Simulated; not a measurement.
# Relaxation around Na on the C site in C

Na on the C site in C, a crystal with space group Fd3̄m: charge state +1, in a supercell of 128 atoms. The atoms were relaxed with PBEsol.

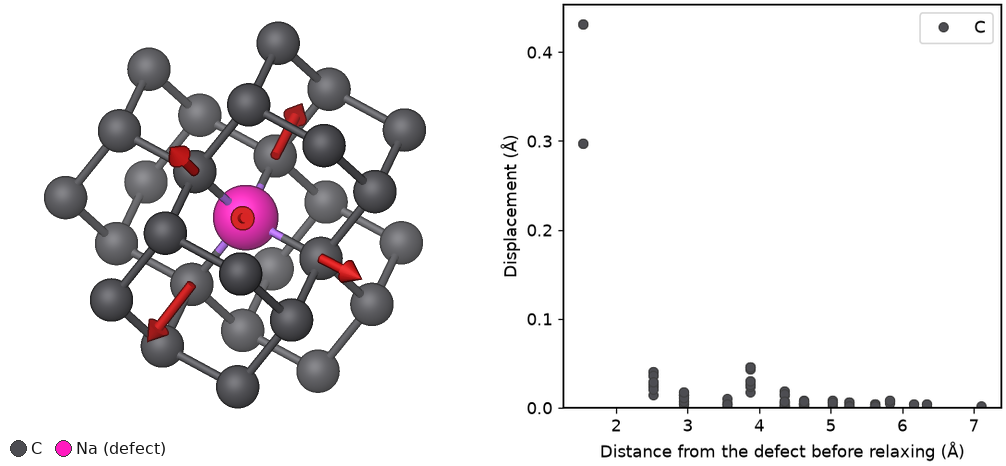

Left: the surroundings of the defect before relaxing, with arrows 3 times as long as the displacements. Right: how far each other atom moves.

The nearest neighbours of the Na atom are four C. Their distance from it grows from 1.54 to 1.91 Å on average. They don't all do so alike: afterwards they lie between 1.87 and 1.96 Å away. Na itself leaves the site's centre by 0.19 Å. The largest displacement of another atom is 0.43 Å; beyond 5.0 Å, half the shortest distance between a defect and its periodic image, no atom moves by more than 0.01 Å.

Run time: 3.7 min on 4 threads of Arm Neoverse V2, shared host (relaxation of atoms, PBEsol, NaC127, 128 atoms, charge +1, k-mesh 1×1×1, cutoff 420 eV).
